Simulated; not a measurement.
```sh
dft run in.yaml --threads 2 --pin off --events-out ev --progress --plain --max-ram 4352MiB
```

```yaml
crystal:
  periodic: [false, false, false]
  atoms:
    - {symbol: C, position_ang: [-0.988789, 1.490679, -0.656523]}
    - {symbol: Al, position_ang: [-0.131538, -0.259655, -0.463702]}
    - {symbol: Al, position_ang: [1.263205, -1.833981, 0.896749]}
    - {symbol: H, position_ang: [-0.236639, 2.284712, -0.596034]}
    - {symbol: H, position_ang: [-1.694545, 1.654031, 0.165110]}
    - {symbol: H, position_ang: [-1.530163, 1.606282, -1.597775]}
    - {symbol: H, position_ang: [2.805970, -1.973795, 0.527387]}
    - {symbol: H, position_ang: [0.512499, -2.968274, 1.724786]}
basis:
  gaussian: {orbitals: def2-TZVPP}
magnetization: {spin_polarized: true, initial_magnetization: 1}
hamiltonian: {xc: pbe0, dispersion: d4}
output: {orbitals: {seedname: orbitals}}
```

What structure does this define?

Formula CH₅Al₂. This geometry has Cs symmetry. It is an open-shell species. Coordination, clear cases only: 1 C tetrahedral; 1 Al bent.

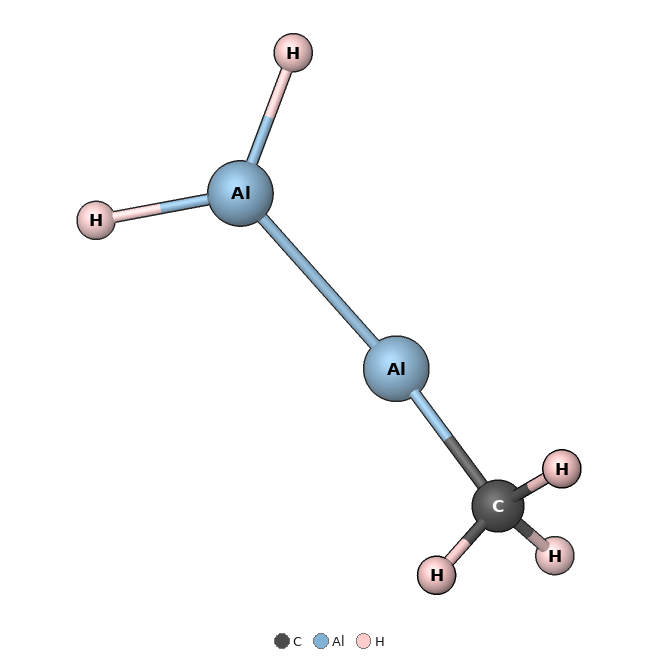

Time and hardware: a run of the PBE0-D4/def2-TZVPP calculation behind this (8 atoms in its input) took 4.1 s on 2 threads of Arm Neoverse V2. The host was shared, so the time is rough. The program was a development build.
